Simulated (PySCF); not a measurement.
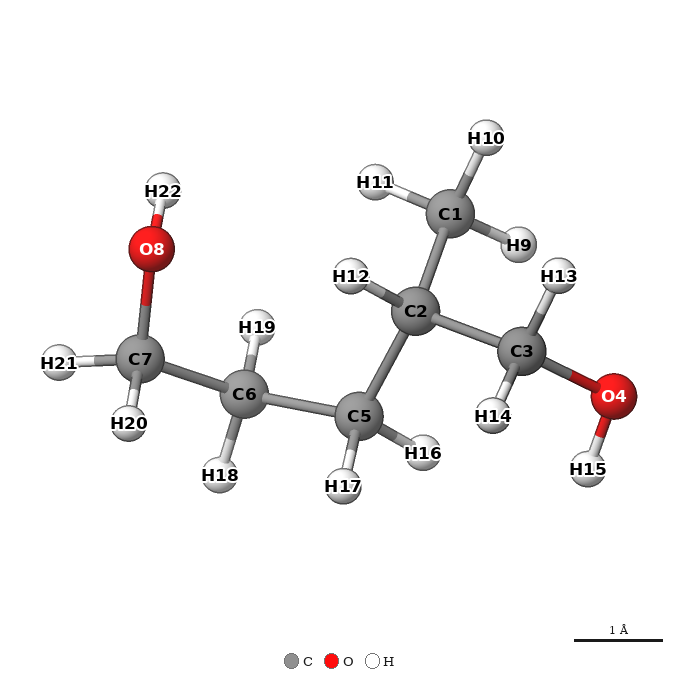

Computed geometry: PBE0-D3(BJ)/def2-SVP optimisation. No frequency run is at hand to confirm it as a minimum.

Which atoms are bonded, and how long are the bonds? Leave out bonds to hydrogen.

| bond | length (Å) | order |
| --- | --- | --- |
| C1–C2 | 1.524 | single |
| C2–C3 | 1.528 | single |
| C2–C5 | 1.533 | single |
| C3–O4 | 1.405 | single |
| C5–C6 | 1.526 | single |
| C6–C7 | 1.522 | single |
| C7–O8 | 1.405 | single |

The PBE0-D3(BJ)/def2-SVP geometry optimisation behind this (22 atoms in its input) took 2.7 min (wall time) on one thread (processor not recorded).
